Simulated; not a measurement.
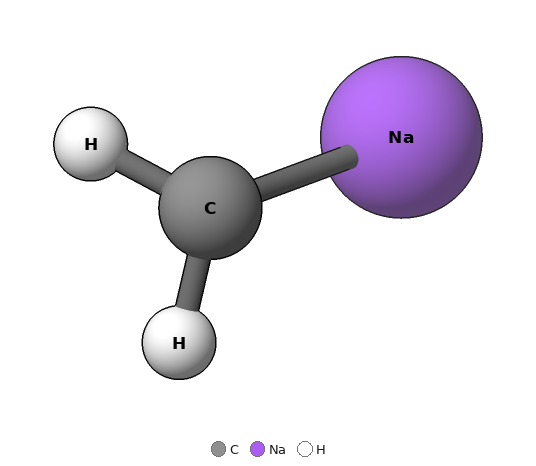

A ball-and-stick model of a molecule.

The species has charge −1 and is a spin singlet. Computed geometry: PBE0-D4/def2-TZVPD optimisation. No frequency run is at hand to confirm it as a minimum.

Question: Which formula does it have?

Answer: CH2Na(-), 4 atoms: 1 carbon, 2 hydrogen and 1 sodium.

Question: How many sets of symmetry-equivalent atoms are there?

Answer: 3: 1 C, 1 Na, 2 H.

Question: What is the point group of this geometry?

Answer: Cs.

Question: Count the bonded pairs by element.

Answer: 2 C–H, 1 C–Na. Sticks follow a distance rule.

Cost: the PBE0-D4/def2-TZVPD run behind this (4 atoms in its input) needed 8.5 s of wall time on 2 threads of Arm Neoverse N1. The host was shared, and the program was a development build.
